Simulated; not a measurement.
BHClF: several calculations on one system

## 1. Relaxation

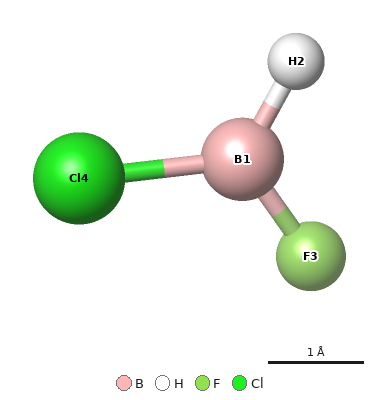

Starting structure of BHClF. A ball-and-stick model, seen at a tilt.

The run was meant to prepare an end point of a later path (reaction) calculation, from a guessed geometry; whether the relaxed structure still is that end point isn't judged here.

Theory: RKS B3LYP/def2-SVP.

Input file:
```yaml
crystal:
  periodic: [false, false, false]
  atoms:
    - { symbol: B, position_ang: [0.238059, 0.0, 0.185819] }
    - { symbol: H, position_ang: [0.241278, 0.0, 1.373962] }
    - { symbol: F, position_ang: [1.406051, 0.0, -0.415744] }
    - { symbol: Cl, position_ang: [-1.229387, 0.0, -0.765238] }
basis:
  gaussian: { orbitals: def2-SVP }
hamiltonian:
  xc: b3lyp
relax:
  f_tol: 0.03
  max_steps: 50
```

Launched with:
```bash
dft run input.yaml --threads 1 --pin off --max-ram 2048MiB --backend cpu --events-out ev --progress --plain --runs-dir out
```

**Predict the outcome.**

The energy falls by 0.009 eV in 3 geometry steps. Largest force component: 0.33 eV/Å at the start, 0.018 eV/Å at the end. The atom that moves furthest after the best rigid fit is H2 (0.027 Å). By element the largest moves are H 0.027 Å, F 0.022 Å, B 0.015 Å, Cl 0.010 Å. Near-neighbour distances that change, for instance: B1–H2 1.188 → 1.200 Å, B1–Cl4 1.749 → 1.753 Å. Bond angles that change, for instance: H2–B1–F3 117.1° → 120.1°, H2–B1–Cl4 123.1° → 121.0°.

Final geometry:

```xyz
4

B     0.2528    0.0000    0.1876
H     0.2173    0.0000    1.3873
F     1.4088    0.0000   -0.4380
Cl   -1.2229    0.0000   -0.7582
```

## 2. Relaxation

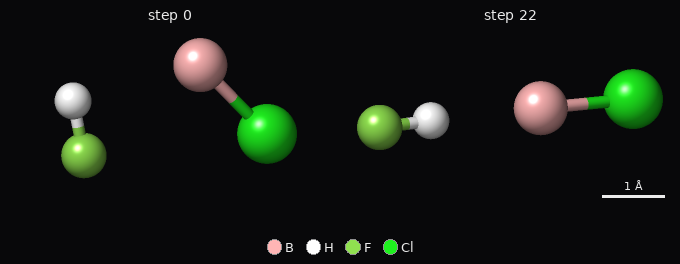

The structure of BHClF before (left) and after (right) a relaxation, at one scale.

Style: ball-and-stick. Shown from a free direction.

The run was meant to prepare an end point of a later path (reaction) calculation, from a guessed geometry; whether the relaxed structure still is that end point isn't judged here.

The calculation used an electronic-structure code, RKS B3LYP/def2-SVP. (no spin polarisation; force threshold 0.03 eV/Å; at most 50 steps)

**What changed between the two?**

The atom that moves furthest after the best rigid fit is the F atom (0.96 Å). Largest moves by element: F 0.96 Å, Cl 0.72 Å, B 0.71 Å, H 0.47 Å. Near-neighbour distances that change, for instance: B–Cl 1.719 → 1.699 Å, F–H 0.927 → 0.942 Å. After 20 accepted moves (22 points after the start) the energy has fallen by 12.4 kJ/mol. Largest force component: 0.32 eV/Å at the start, 0.022 eV/Å at the end. The line search rejected the trial steps at points 1, 14 of the run, counted from 0. The forces were under the threshold at step 18 (counted from 0), but the run went on from there. The run took 29 s on 1 thread of Arm Neoverse V1, on a shared host, peak memory 0.12 GiB.

Limits of the set-up: the start holds two separate molecules, 2.4 Å apart at their closest, whose relative position is a soft coordinate and is computed without a dispersion correction.

## 3. Path

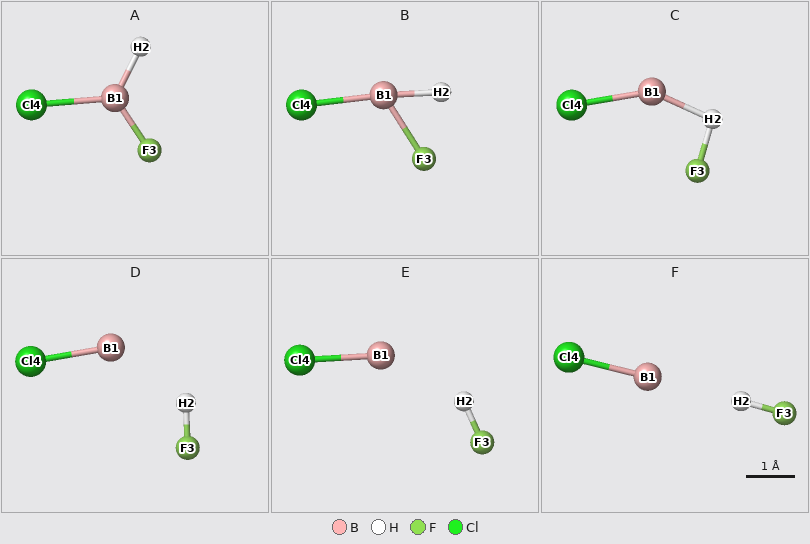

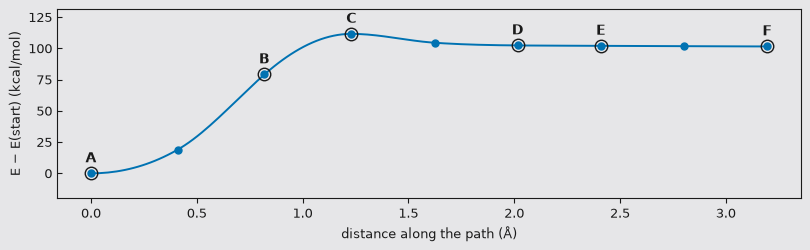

NEB run on BHClF. Images are numbered from 0 (start) to 8 (end). Frames A to F are images 0, 2, 3, 5, 6, 8. Style: ball-and-stick. Shown at a tilt.

These are results of RKS B3LYP/def2-SVP, not measurements. Settings: 7 movable images; climbing image; force threshold 0.05 eV/Å; iteration limit 60; starting path through a guess of the saddle point.

**What happens along the path, and what is the barrier?**

Breaking: B1–F3 (1.31 → 1.92 at the top → 2.97 Å), B1–H2 (1.20 → 1.39 at the top → 2.03 Å). Forming: H2–F3 (2.18 → 1.13 at the top → 0.94 Å). Forward barrier 111.7 kcal/mol, backward barrier 10.1 kcal/mol, with image 3 at the top; the reaction energy is +101.6 kcal/mol. The band converged in 12 iterations. The largest component of the band force went from 6.8 to 0.037 eV/Å. The climbing image converged on the top of the path. Its vibrational analysis gives one imaginary mode (1077i cm⁻¹), as a transition state must have.

The run took 90 s on 1 thread of Arm Neoverse V1, with other jobs on the host, peak memory 0.099 GiB.
